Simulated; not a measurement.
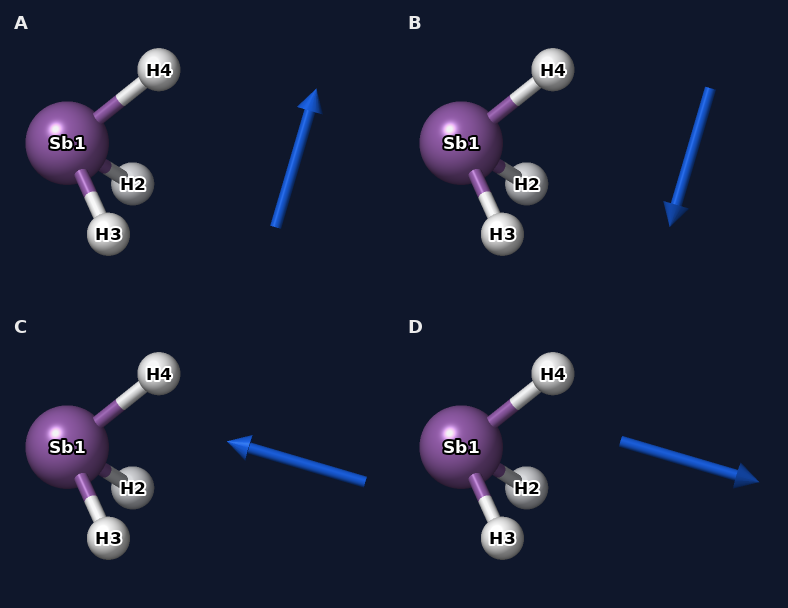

The same molecule four times, each with an arrow. Computed geometry: PBE0-D4/def2-TZVP optimisation. No frequency run is at hand to confirm it as a minimum. Method: RKS PBE0-D4/def2-TZVP, core potentials on Sb.

**Which arrow points along the dipole moment, from the negative to the positive end?**

C. The dipole moment is 0.31 D; it points from the side of H2, H3, H4 to the side of Sb1 (the outermost atoms at the two ends).

The PBE0-D4/def2-TZVP relaxation behind this (4 atoms in its input) took 1.8 s of wall time on 4 threads of Arm Neoverse V2. The host was shared, so the time is rough. The program was a development build.
